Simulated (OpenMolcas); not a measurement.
**How basis sets differ on AsF3 (arsenic trifluoride)**

The species is AsF3 (4 atoms), meant as a singlet with charge 0. SMILES: `F[As](F)F`. The coordinates come from a PBE0-D4/def2-TZVP relaxation.

Quantity: the HOMO–LUMO gap, in eV. The values are calculated.

```json
{"level": "HF/STO-3G", "kind": "Hartree–Fock", "program": "OpenMolcas", "value (eV)": "17.91", "CPU time": "2.2 s"}
{"level": "HF/3-21G", "kind": "Hartree–Fock", "program": "OpenMolcas", "value (eV)": "16.19", "CPU time": "2.5 s"}
{"level": "HF/pcseg-0", "kind": "Hartree–Fock", "program": "OpenMolcas", "value (eV)": "16.22", "CPU time": "2 s"}
{"level": "HF/cc-pVDZ", "kind": "Hartree–Fock", "program": "OpenMolcas", "value (eV)": "16.05", "CPU time": "5.3 s"}
{"level": "HF/pcseg-1", "kind": "Hartree–Fock", "program": "OpenMolcas", "value (eV)": "15.99", "CPU time": "3.3 s"}
{"level": "HF/aug-pcseg-1", "kind": "Hartree–Fock", "program": "OpenMolcas", "value (eV)": "14.62", "CPU time": "10 s"}
{"level": "HF/pcseg-2", "kind": "Hartree–Fock", "program": "OpenMolcas", "value (eV)": "15.44", "CPU time": "22 s"}
{"level": "HF/aug-pcseg-2 (RICD fitting)", "kind": "Hartree–Fock", "program": "OpenMolcas", "value (eV)": "14.26", "CPU time": "32 s"}
```

All-electron rows without a relativistic Hamiltonian named are non-relativistic. The values span 14.26 to 17.91 eV. A Hartree–Fock LUMO above zero doesn't converge with the basis: it sinks as sets grow more diffuse. Orbital gaps aren't excitation energies. CPU times are rough (shared hosts): they show what a rung costs within a factor of a few.

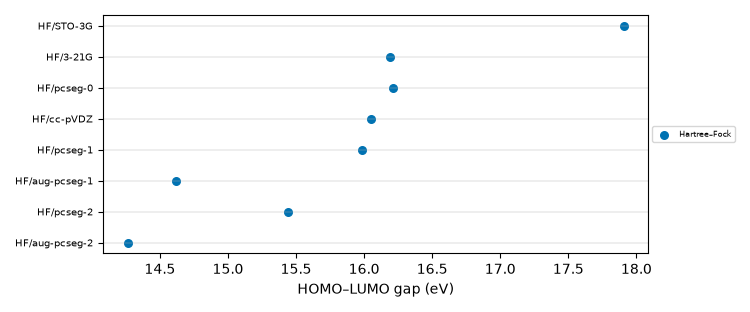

The values of the table, level by level.

Hardware used for the timed runs behind this: one thread of Arm Neoverse V1. The machines were shared with other jobs.
